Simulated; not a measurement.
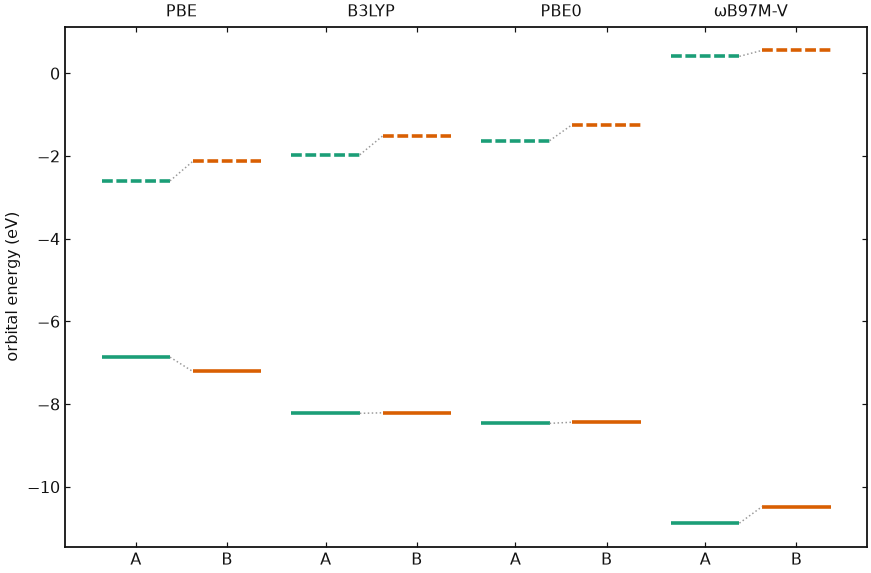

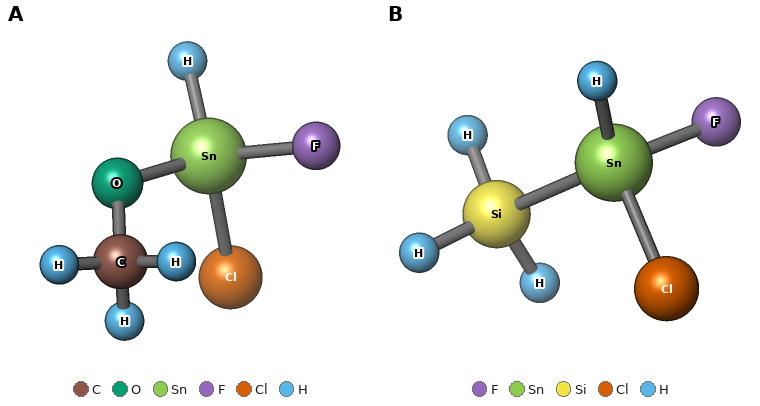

One change: A, CH₄ClFOSn (SMILES C[O][Sn@@H]([F])[Cl]), becomes B, SnSiH₄ClF (SMILES [F][Sn@@H]([SiH3])[Cl]). CH₃O (bound through O) on Sn is replaced by SiH₃. HOMO (solid) and LUMO (dashed) computed in def2-TZVPP at PBE0-D4/def2-TZVP geometries, both minima by their frequencies, gas phase. Empty levels above zero depend strongly on the basis.

**What does the change do to HOMO and LUMO?**

PBE: the HOMO falls by 0.35 eV, the LUMO rises by 0.47 eV, and the separation goes from 4.26 to 5.08 eV. B3LYP: the HOMO hardly moves, the LUMO rises by 0.45 eV, and the separation goes from 6.25 to 6.70 eV. PBE0: the HOMO rises by 0.03 eV, the LUMO rises by 0.39 eV, and the separation goes from 6.84 to 7.20 eV. ωB97M-V: the HOMO rises by 0.40 eV, the LUMO rises by 0.14 eV, and the separation goes from 11.29 to 11.03 eV.

**Do the functionals agree on the effect?**

Not on every direction; the HOMO shift lies between −0.35 and 0.40 eV and the LUMO shift between 0.14 and 0.47 eV, while the separations themselves differ by up to 7.0 eV between functionals.

Note: core potentials past krypton; spin-orbit coupling is left out, and with Sn it can shift these values; one conformer of each flexible molecule.
